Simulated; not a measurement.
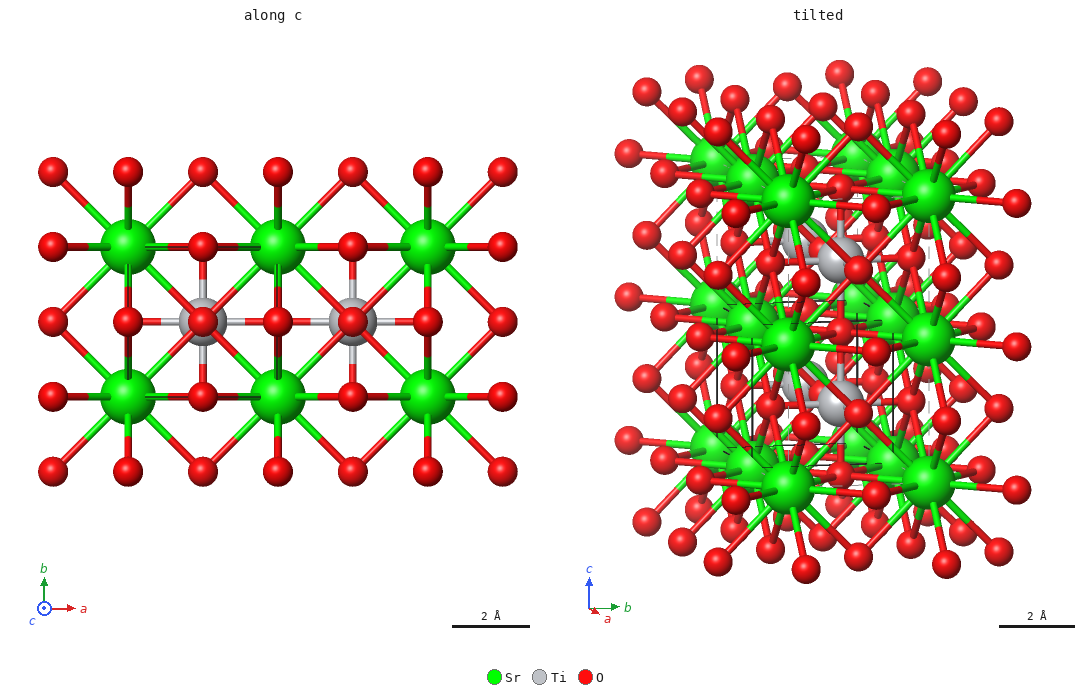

Crystal structure, ball-and-stick style, seen along the c axis and slightly off an axis. A 2×1×2 array of cells is drawn; the simulation cell has the solid edges. A few atoms beyond the faces are included.

Full input:
```yaml
crystal:
  lattice:
    - [3.9068515418, 0.0, 0.0]
    - [0.0, 3.9068515418, 0.0]
    - [0.0, 0.0, 3.9068515418]
  atoms:
    - { symbol: Sr, position: [0.0, 0.0, 0.0] }
    - { symbol: Ti, position: [0.5, 0.5, 0.5] }
    - { symbol: O, position: [0.5, 0.0, 0.5] }
    - { symbol: O, position: [0.5, 0.5, 0.0] }
    - { symbol: O, position: [0.0, 0.5, 0.5] }
kpoints:
  mp_grid: { grid: [6, 6, 6] }
hamiltonian:
  xc: r2scan
scf:
  occupations: { method: fixed }
dielectric: {}
```

Theory: DFT, r2SCAN, plane waves, PAW. Numerical settings: a basis cut at 500 eV, a 6×6×6 sampling of the Brillouin zone, no spin polarisation.

Question: Classify it as metallic or gapped, with the value.

Answer: A semiconductor at this level, with a gap of 2.26 eV, indirect; the smallest direct gap is 2.63 eV.

Question: What is the optical dielectric constant?

Answer: ε∞ averages 5.6.

Origin of the cell: a structure type filled with these elements by a generator (whether the compound takes this form wasn't checked). Earlier steps of the study may have refined or changed the cell and positions. It was the input of a calculation with the program.

The run behind this (5 atoms in its input) needed 25 s on one NVIDIA H100 GPU, with 2 threads of AMD EPYC 7R13 (Zen 3). The host was shared with other jobs. The program was a development build.
